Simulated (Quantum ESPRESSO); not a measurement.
# Tuning the work function of Pd(100), part 2 of 3

Aim: how a monolayer of each of several elements shifts the work function of Pd(100).

Quantum ESPRESSO 7.5; plane-wave DFT, PBE, GBRV ultrasoft pseudopotentials.

So far. Step 9 (SCF with pw.x, Li overlayer): Inside the slab this potential holds the local part of the pseudopotentials, which can be repulsive at the nuclei; only its value in the vacuum has a meaning of its own. Step 10 (Projections on atomic orbitals, Li overlayer): The atomic orbitals miss 0.1 % of the occupied states; for empty states the projections can miss much more.

### 11. Relaxing the ions, Na overlayer

System of this step: Pd(100), 5 layers, one monolayer of Na on hollow sites. The cell holds 6 atoms: 5 Pd and 1 Na. Its edges and angles: a = 2.751 Å, b = 2.751 Å, c = 26.780 Å, α = 90.0°, β = 90.0°, γ = 90.0°. It derives from Pd. Vacuum lies along c.

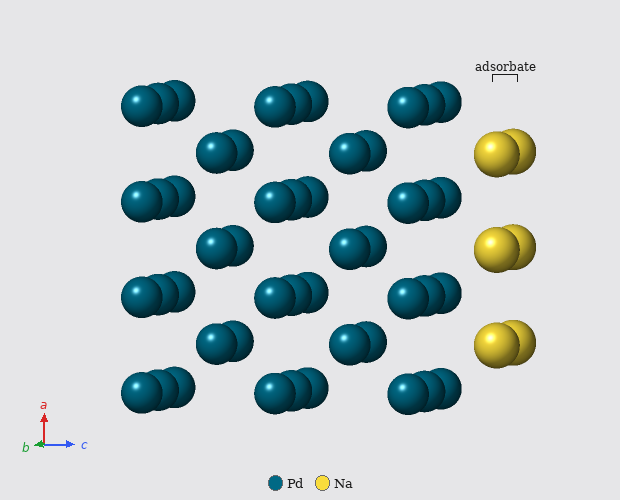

The cell of this step (palladium blue, sodium yellow). 3×2×1 cells are drawn. Some periodic images of atoms are drawn too.

Contents of Na.relax.in:

```
&control
  prefix = 'Na.relax'
  outdir = './out'
  pseudo_dir = './pseudo'
  nstep = 40
  forc_conv_thr = 0.001
  calculation = 'relax'
/
&system
  ibrav = 0
  nat = 6
  ntyp = 2
  ecutwfc = 40
  ecutrho = 200
  occupations = 'smearing'
  smearing = 'mv'
  degauss = 0.02
/
&electrons
  conv_thr = 1e-07
  mixing_beta = 0.4
  electron_maxstep = 120
  mixing_mode = 'local-TF'
/
&ions
/
ATOMIC_SPECIES
  Pd  106.4200  pd_pbe_v1.4.uspp.F.UPF
  Na  22.9898  na_pbe_v1.5.uspp.F.UPF
CELL_PARAMETERS angstrom
  2.75064537881567 0.00000000000000 0.00000000000000
  0.00000000000000 2.75064537881567 0.00000000000000
  0.00000000000000 0.00000000000000 26.78000000000000
ATOMIC_POSITIONS crystal
  Pd  0.000000000000 0.000000000000 0.309932785661 0 0 0
  Pd  0.500000000000 0.500000000000 0.382561613144 0 0 0
  Pd  0.000000000000 0.000000000000 0.455190440627 0 0 0
  Pd  0.500000000000 0.500000000000 0.527819268111
  Pd  0.000000000000 0.000000000000 0.600448095594
  Na  0.500000000000 0.500000000000 0.688176112577
K_POINTS automatic
  10 10 1 0 0 0
```

Launch:

```bash
> OMP_NUM_THREADS=1 mpirun -n 4 pw.x -nk 4 -in Na.relax.in > Na.relax.out
```

The job ended after 15 min (4 MPI ranks of Arm Neoverse V1, shared host; peak memory 0.72 GiB; 59 min of CPU time).

Step by step:

```csv
step,energy less that of the first step (eV),largest force (eV/Å)
1,0.0000,0.6909
2,-0.0104,0.5857
3,-0.0204,0.4828
4,-0.0325,0.3398
5,-0.0449,0.2433
6,-0.0506,0.2451
7,-0.0518,0.2000
8,-0.0529,0.1408
9,-0.0540,0.0569
10,-0.0543,0.0560
11,-0.0544,0.0551
12,-0.0546,0.0531
13,-0.0547,0.0501
14,-0.0550,0.0452
15,-0.0554,0.0381
16,-0.0558,0.0327
17,-0.0561,0.0208
```

The atoms that moved most (Å):

```csv
atom,dx,dy,dz,length
Pd5,0.000,0.000,0.162,0.162
Pd4,0.000,0.000,0.078,0.078
```

The relaxation lowers the energy by 9 meV an atom. On the free atoms the largest force ends at 0.021 eV/Å.

This step gave:

- free energy: -14813.6202 eV
- Fermi energy: 5.121 eV

### 12. SCF with pw.x, Na overlayer, with startingpot = atomic

Contents of Na.esm.try.in:

```
&control
  prefix = 'Na.esm'
  outdir = './out'
  pseudo_dir = './pseudo'
  calculation = 'scf'
  tprnfor = .true.
/
&system
  ibrav = 0
  nat = 6
  ntyp = 2
  ecutwfc = 40
  ecutrho = 200
  occupations = 'smearing'
  smearing = 'mv'
  degauss = 0.02
  assume_isolated = 'esm'
  esm_bc = 'bc1'
/
&electrons
  conv_thr = 1e-07
  mixing_beta = 0.4
  electron_maxstep = 120
  mixing_mode = 'local-TF'
/
ATOMIC_SPECIES
  Pd  106.4200  pd_pbe_v1.4.uspp.F.UPF
  Na  22.9898  na_pbe_v1.5.uspp.F.UPF
CELL_PARAMETERS angstrom
  2.75064537881567 0.00000000000000 0.00000000000000
  0.00000000000000 2.75064537881567 0.00000000000000
  0.00000000000000 0.00000000000000 26.78000000000000
ATOMIC_POSITIONS crystal
  Pd  0.000000000000 0.000000000000 -0.189053311200
  Pd  0.500000000000 0.500000000000 -0.116424483800
  Pd  0.000000000000 0.000000000000 -0.043795656300
  Pd  0.500000000000 0.500000000000 0.031755015700
  Pd  0.000000000000 0.000000000000 0.107499749100
  Na  0.500000000000 0.500000000000 0.189053311200
K_POINTS automatic
  10 10 1 0 0 0
```

Launch:

```bash
> OMP_NUM_THREADS=1 mpirun -n 4 pw.x -nk 4 -in Na.esm.try.in > Na.esm.try.out
```

Elapsed: 21 min, on 4 MPI ranks; peak memory 0.72 GiB.

The run ended without convergence. The estimated SCF accuracy went from 859 Ry in the first cycle kept to 8.31 Ry at best and 275 Ry in the last.

From atomic densities this run did not converge under open boundaries; a start from the density of a periodic run is one way round.

### 13. Ground state, Na overlayer

Na.esm.pre.in, as its differences from the input of step 12:

```diff
@@ -1,3 +1,3 @@
 &control
-  prefix = 'Na.esm'
+  prefix = 'Na.esm.pre'
   outdir = './out'
@@ -16,7 +16,5 @@
   degauss = 0.02
-  assume_isolated = 'esm'
-  esm_bc = 'bc1'
 /
 &electrons
-  conv_thr = 1e-07
+  conv_thr = 1e-05
   mixing_beta = 0.4
```

Launch:

```bash
> OMP_NUM_THREADS=1 mpirun -n 4 pw.x -nk 4 -in Na.esm.pre.in > Na.esm.pre.out
```

Wall time 2 min (4 MPI ranks); peak memory 0.71 GiB; 7.9 min of CPU time.

Read from the output:

* Fermi energy: 5.114 eV

### 14. Self-consistent run, Na overlayer

Na.esm.in, as its differences from the input of step 13:

```diff
@@ -1,3 +1,3 @@
 &control
-  prefix = 'Na.esm.pre'
+  prefix = 'Na.esm'
   outdir = './out'
@@ -16,5 +16,7 @@
   degauss = 0.02
+  assume_isolated = 'esm'
+  esm_bc = 'bc1'
 /
 &electrons
-  conv_thr = 1e-05
+  conv_thr = 1e-07
   mixing_beta = 0.4
@@ -22,2 +24,3 @@
   mixing_mode = 'local-TF'
+  startingpot = 'file'
 /
```

Launch:

```bash
> cp -r out/Na.esm.pre.save out/Na.esm.save
> OMP_NUM_THREADS=1 mpirun -n 4 pw.x -nk 4 -in Na.esm.in > Na.esm.out
```

It took 2.1 min on 4 MPI ranks; peak memory 0.55 GiB.

Read from the output:

```
free energy                                                    : -14813.6137 eV
Fermi energy                                                   : -4.114 eV
vacuum line at the lower end of the cell, over the Fermi level : 5.125 eV
vacuum line at the upper end of the cell, over the Fermi level : 3.104 eV
```

The potential energy, planar mean oscillates, so the rows of the table below give means over windows of 2.01 Å about each position, cut where the curve ends. Its maxima inside the range that stand out by 2 % of the span (Å: eV): -4.1: -1.36, -2.1: -1.59, -0.1: -0.748, 1.9: -0.588, 5.0: 38.0. Its minima: -5.0: -9.63, -3.1: -9.78, -1.2: -9.76, 0.9: -9.72, 2.9: -9.69, 5.8: -1.15.

Electrostatic potential energy of an electron; zero at the Fermi level. Potential energy, planar mean against z; means over each step:

```csv
z (Å),"potential energy, planar mean (eV)"
-12.39,5.12
-10.38,5.12
-8.37,5.11
-6.36,1.57
-4.35,-5.89
-2.34,-6.11
-0.33,-5.54
1.68,-5.42
3.69,-1.62
5.70,13.6
7.71,2.74
9.72,3.10
11.73,3.10
```

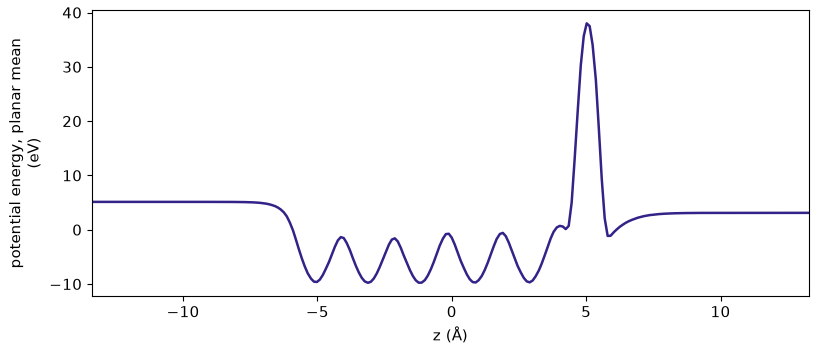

Potential energy, planar mean against z.

The covered face stands at 3.10 eV against 5.13 eV when clean.

Inside the slab this potential holds the local part of the pseudopotentials, which can be repulsive at the nuclei; only its value in the vacuum has a meaning of its own.

### 15. Projected density of states, Na overlayer

Contents of Na.pdos.in:

```
&projwfc
  prefix = 'Na.esm'
  outdir = './out'
  filpdos = 'Na.pdos'
  Emin = -12.114
  Emax = -0.114
  DeltaE = 0.1
  ngauss = 0
  degauss = 0.01
/
```

Launch:

```bash
> OMP_NUM_THREADS=1 mpirun -n 4 projwfc.x -in Na.pdos.in > Na.pdos.out
```

Run time: 1.6 s. Hardware: 4 MPI ranks; peak memory 0.09 GiB; 6.5 s of CPU time.

Numbers from this step:

| Property | Result |
| --- | --- |
| spilling of the projection | 6.00e-4 |

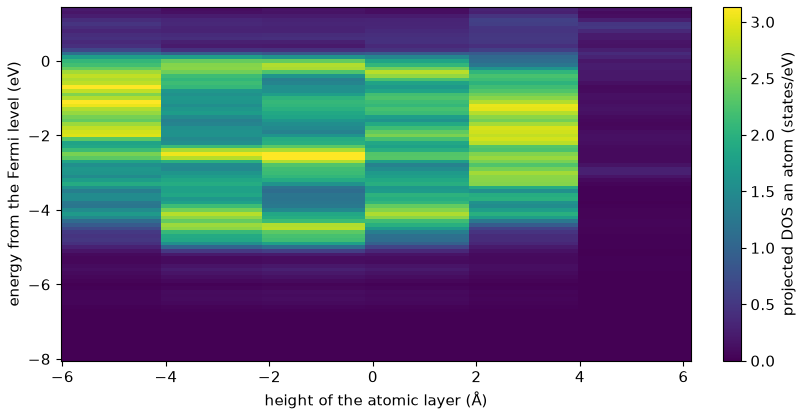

Projected DOS an atom over height of the atomic layer and energy from the Fermi level. Columns are the atomic layers from the bottom up.

The atomic orbitals miss 0.1 % of the occupied states; for empty states the projections can miss much more.

### 16. Relaxing the ions, Mg overlayer

System of this step: Pd(100), 5 layers, one monolayer of Mg on hollow sites. The cell holds 6 atoms: 5 Pd and 1 Mg. Its edges and angles: a = 2.751 Å, b = 2.751 Å, c = 26.780 Å, α = 90.0°, β = 90.0°, γ = 90.0°. It derives from Pd. Vacuum lies along c.

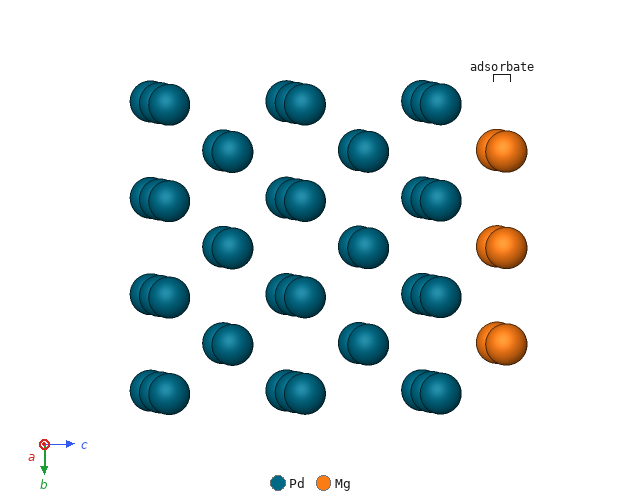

The cell of this step (palladium blue, magnesium orange). 2×3×1 cells are drawn. Some periodic images of atoms are drawn too.

Contents of Mg.relax.in:

```
&control
  prefix = 'Mg.relax'
  outdir = './out'
  pseudo_dir = './pseudo'
  nstep = 40
  forc_conv_thr = 0.001
  calculation = 'relax'
/
&system
  ibrav = 0
  nat = 6
  ntyp = 2
  ecutwfc = 40
  ecutrho = 200
  occupations = 'smearing'
  smearing = 'mv'
  degauss = 0.02
/
&electrons
  conv_thr = 1e-07
  mixing_beta = 0.4
  electron_maxstep = 120
  mixing_mode = 'local-TF'
/
&ions
/
ATOMIC_SPECIES
  Pd  106.4200  pd_pbe_v1.4.uspp.F.UPF
  Mg  24.3050  mg_pbe_v1.4.uspp.F.UPF
CELL_PARAMETERS angstrom
  2.75064537881567 0.00000000000000 0.00000000000000
  0.00000000000000 2.75064537881567 0.00000000000000
  0.00000000000000 0.00000000000000 26.78000000000000
ATOMIC_POSITIONS crystal
  Pd  0.000000000000 0.000000000000 0.309932785661 0 0 0
  Pd  0.500000000000 0.500000000000 0.382561613144 0 0 0
  Pd  0.000000000000 0.000000000000 0.455190440627 0 0 0
  Pd  0.500000000000 0.500000000000 0.527819268111
  Pd  0.000000000000 0.000000000000 0.600448095594
  Mg  0.500000000000 0.500000000000 0.675660694061
K_POINTS automatic
  10 10 1 0 0 0
```

Launch:

```bash
> OMP_NUM_THREADS=1 mpirun -n 4 pw.x -nk 4 -in Mg.relax.in > Mg.relax.out
```

Wall time 14 min (4 MPI ranks); peak memory 0.68 GiB; 57 min of CPU time.

Relaxation path:

```csv
step,energy less that of the first step (eV),largest force (eV/Å)
1,0.0000,1.1951
2,-0.0327,0.9636
3,-0.0612,0.7213
4,-0.0901,0.3779
5,-0.1043,0.3401
6,-0.1063,0.2828
7,-0.1082,0.2200
8,-0.1104,0.1287
9,-0.1121,0.1007
10,-0.1126,0.1028
11,-0.1133,0.0991
12,-0.1142,0.1137
13,-0.1153,0.1169
14,-0.1168,0.0966
15,-0.1176,0.0428
16,-0.1177,0.0178
```

The atoms that moved most (Å):

```csv
atom,dx,dy,dz,length
Pd5,0.000,0.000,0.219,0.219
Pd4,0.000,0.000,0.087,0.087
Mg6,0.000,0.000,0.021,0.021
```

The relaxation lowers the energy by 20 meV an atom. On the free atoms the largest force ends at 0.018 eV/Å.

This step gave:

* free energy: -15222.0486 eV
* Fermi energy: 5.092 eV

### 17. Self-consistent run, Mg overlayer

Contents of Mg.esm.in:

```
&control
  prefix = 'Mg.esm'
  outdir = './out'
  pseudo_dir = './pseudo'
  calculation = 'scf'
  tprnfor = .true.
/
&system
  ibrav = 0
  nat = 6
  ntyp = 2
  ecutwfc = 40
  ecutrho = 200
  occupations = 'smearing'
  smearing = 'mv'
  degauss = 0.02
  assume_isolated = 'esm'
  esm_bc = 'bc1'
/
&electrons
  conv_thr = 1e-07
  mixing_beta = 0.4
  electron_maxstep = 120
  mixing_mode = 'local-TF'
/
ATOMIC_SPECIES
  Pd  106.4200  pd_pbe_v1.4.uspp.F.UPF
  Mg  24.3050  mg_pbe_v1.4.uspp.F.UPF
CELL_PARAMETERS angstrom
  2.75064537881567 0.00000000000000 0.00000000000000
  0.00000000000000 2.75064537881567 0.00000000000000
  0.00000000000000 0.00000000000000 26.78000000000000
ATOMIC_POSITIONS crystal
  Pd  0.000000000000 0.000000000000 -0.183261759750
  Pd  0.500000000000 0.500000000000 -0.110632932350
  Pd  0.000000000000 0.000000000000 -0.038004104850
  Pd  0.500000000000 0.500000000000 0.037881440050
  Pd  0.000000000000 0.000000000000 0.115432415650
  Mg  0.500000000000 0.500000000000 0.183261759750
K_POINTS automatic
  10 10 1 0 0 0
```

Launch:

```bash
> OMP_NUM_THREADS=1 mpirun -n 4 pw.x -nk 4 -in Mg.esm.in > Mg.esm.out
```

Elapsed: 2.2 min, on 4 MPI ranks; peak memory 0.7 GiB.

This step gave:

| Quantity | Value |
| --- | --- |
| free energy | -15222.0459 eV |
| Fermi energy | -4.444 eV |
| vacuum line at the lower end of the cell, over the Fermi level | 5.090 eV |
| vacuum line at the upper end of the cell, over the Fermi level | 3.799 eV |

The potential energy, planar mean oscillates, so the rows of the table below give means over windows of 2.01 Å about each position, cut where the curve ends. Its maxima inside the range that stand out by 2 % of the span (Å: eV): -3.9: -1.39, -2.0: -1.59, 0.0: -0.564, 2.0: -0.353, 4.1: -2.95. Its minima: -4.9: -9.69, -3.0: -9.74, -1.0: -9.81, 1.0: -9.75, 3.1: -10.1, 4.9: -13.1.

Electrostatic potential energy of an electron; zero at the Fermi level. Table of potential energy, planar mean by z; means over each step:

```csv
z (Å),"potential energy, planar mean (eV)"
-12.39,5.09
-10.38,5.09
-8.37,5.08
-6.36,2.48
-4.35,-5.83
-2.34,-6.07
-0.33,-5.50
1.68,-5.29
3.69,-6.98
5.70,-3.96
7.71,3.59
9.72,3.80
11.73,3.80
```

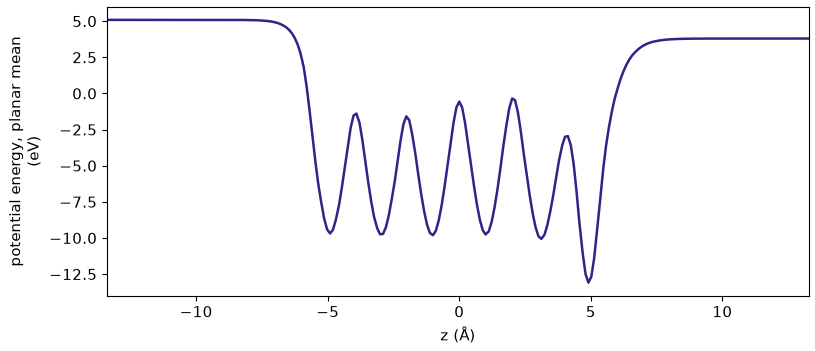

Potential energy, planar mean, plotted against z.

The covered face stands at 3.80 eV against 5.13 eV when clean.

Inside the slab this potential holds the local part of the pseudopotentials, which can be repulsive at the nuclei; only its value in the vacuum has a meaning of its own.

### 18. Projections on atomic orbitals, Mg overlayer

Contents of Mg.pdos.in:

```
&projwfc
  prefix = 'Mg.esm'
  outdir = './out'
  filpdos = 'Mg.pdos'
  Emin = -12.444
  Emax = -0.444
  DeltaE = 0.1
  ngauss = 0
  degauss = 0.01
/
```

Launch:

```bash
> OMP_NUM_THREADS=1 mpirun -n 4 projwfc.x -in Mg.pdos.in > Mg.pdos.out
```

It took 1.7 s on 4 MPI ranks; peak memory 0.09 GiB; 6.7 s of CPU time.

This step gave:

* spilling of the projection: 0.0019

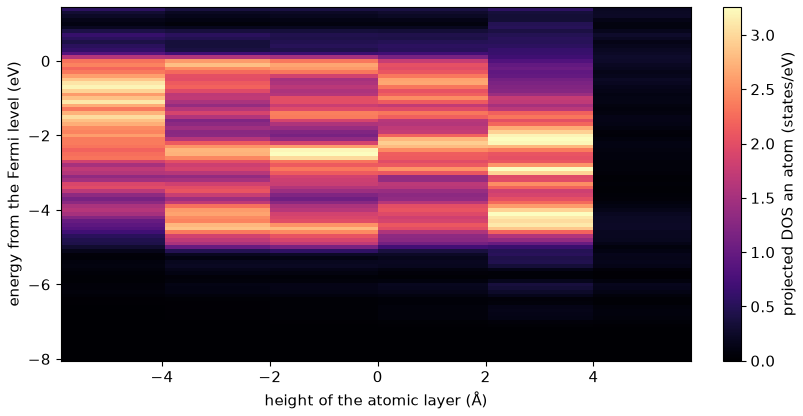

Projected DOS an atom over height of the atomic layer and energy from the Fermi level. Columns are the atomic layers from the bottom up.

The atomic orbitals miss 0.2 % of the occupied states; for empty states the projections can miss much more.

### 19. Relaxing the ions, Al overlayer

System of this step: Pd(100), 5 layers, one monolayer of Al on hollow sites. The cell holds 6 atoms: 5 Pd and 1 Al. Cell: a = 2.751 Å, b = 2.751 Å, c = 26.780 Å, α = 90.0°, β = 90.0°, γ = 90.0°. It derives from Pd. Vacuum lies along c.

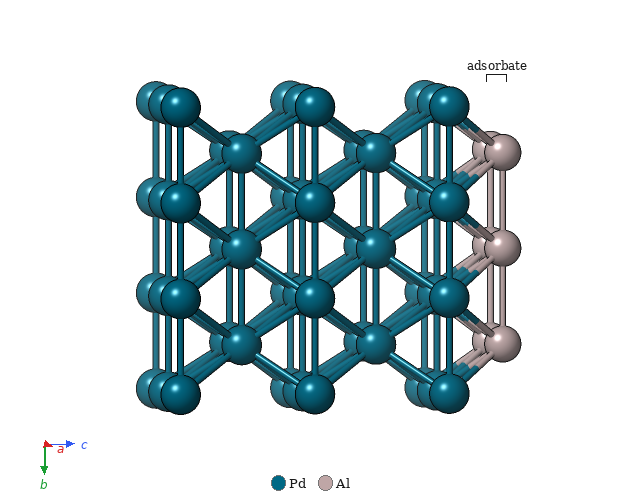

The cell of this step (palladium blue, aluminium light grey). 2×3×1 cells are drawn. Some periodic images of atoms are drawn too.

Contents of Al.relax.in:

```
&control
  prefix = 'Al.relax'
  outdir = './out'
  pseudo_dir = './pseudo'
  nstep = 40
  forc_conv_thr = 0.001
  calculation = 'relax'
/
&system
  ibrav = 0
  nat = 6
  ntyp = 2
  ecutwfc = 40
  ecutrho = 200
  occupations = 'smearing'
  smearing = 'mv'
  degauss = 0.02
/
&electrons
  conv_thr = 1e-07
  mixing_beta = 0.4
  electron_maxstep = 120
  mixing_mode = 'local-TF'
/
&ions
/
ATOMIC_SPECIES
  Pd  106.4200  pd_pbe_v1.4.uspp.F.UPF
  Al  26.9815  al_pbe_v1.uspp.F.UPF
CELL_PARAMETERS angstrom
  2.75064537881567 0.00000000000000 0.00000000000000
  0.00000000000000 2.75064537881567 0.00000000000000
  0.00000000000000 0.00000000000000 26.78000000000000
ATOMIC_POSITIONS crystal
  Pd  0.000000000000 0.000000000000 0.309932785661 0 0 0
  Pd  0.500000000000 0.500000000000 0.382561613144 0 0 0
  Pd  0.000000000000 0.000000000000 0.455190440627 0 0 0
  Pd  0.500000000000 0.500000000000 0.527819268111
  Pd  0.000000000000 0.000000000000 0.600448095594
  Al  0.500000000000 0.500000000000 0.664876447348
K_POINTS automatic
  10 10 1 0 0 0
```

Launch:

```bash
> OMP_NUM_THREADS=1 mpirun -n 4 pw.x -nk 4 -in Al.relax.in > Al.relax.out
```

Run time: 11 min. Hardware: 4 MPI ranks; peak memory 0.65 GiB.

[end of part 2 of 3]

[Logs are printed without paths, hosts, clocks, repeated set-up lines and the standing remarks that a program may print on its own settings, such as how far it seeks lower states.]

[Hosts, paths, dates, database ids (printed as entryN), source tags and the programs' standing remarks are cut or masked in the printed files.]

[Maps of the electrostatic potential energy from the unnamed code leave out the sawtooth potential of an applied field or a dipole correction, so their vacuum need not be flat; planar profiles and work functions include it.]
